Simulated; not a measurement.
# Band structure of 1T-PbBrI bilayer, like faces together

1T-PbBrI bilayer, like faces together, a = 4.485 Å in the plane. These bands were calculated with the PBE functional (a plane-wave cutoff of 420 eV and 12 × 12 × 1 k-points). Zero is the top of the valence band.

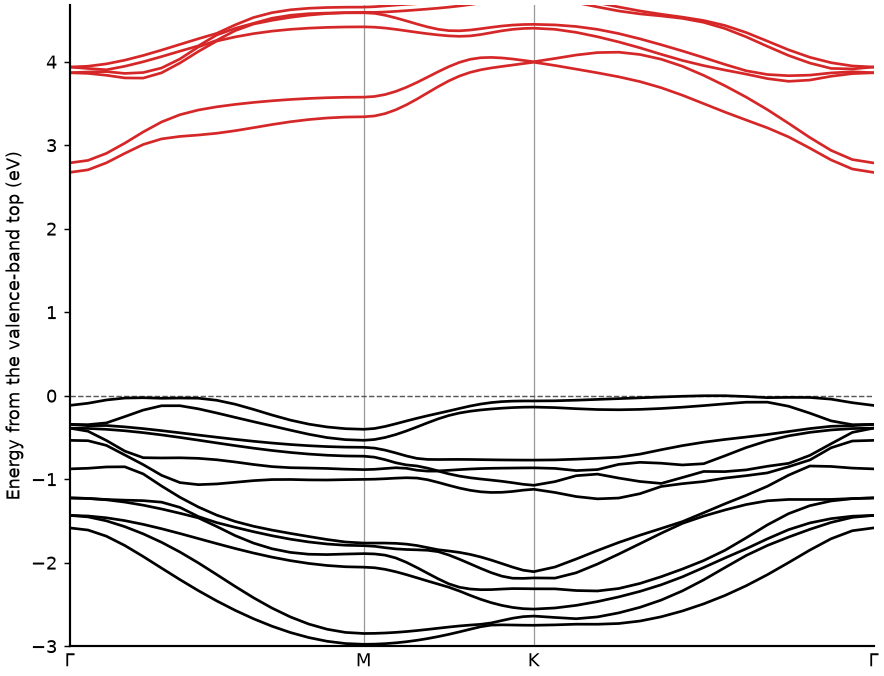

Along this path the valence-band top lies between Γ and K (about 44 % of the way from Γ) and the conduction-band bottom at Γ. That makes an indirect gap of 2.67 eV. Vertical transitions start at 2.79 eV, at Γ. The top valence bands (12 of them) reach down to −3.0 eV. Gaps from PBE tend to fall short of measured ones, often by a third or more. Spin–orbit coupling is left out.

Measured cost: 36 s on 4 threads of Arm Neoverse V1, shared host (SCF, bands and DOS, PBE-D4, PbIBr, 6 atoms, k-mesh 12×12×1, cutoff 420 eV).
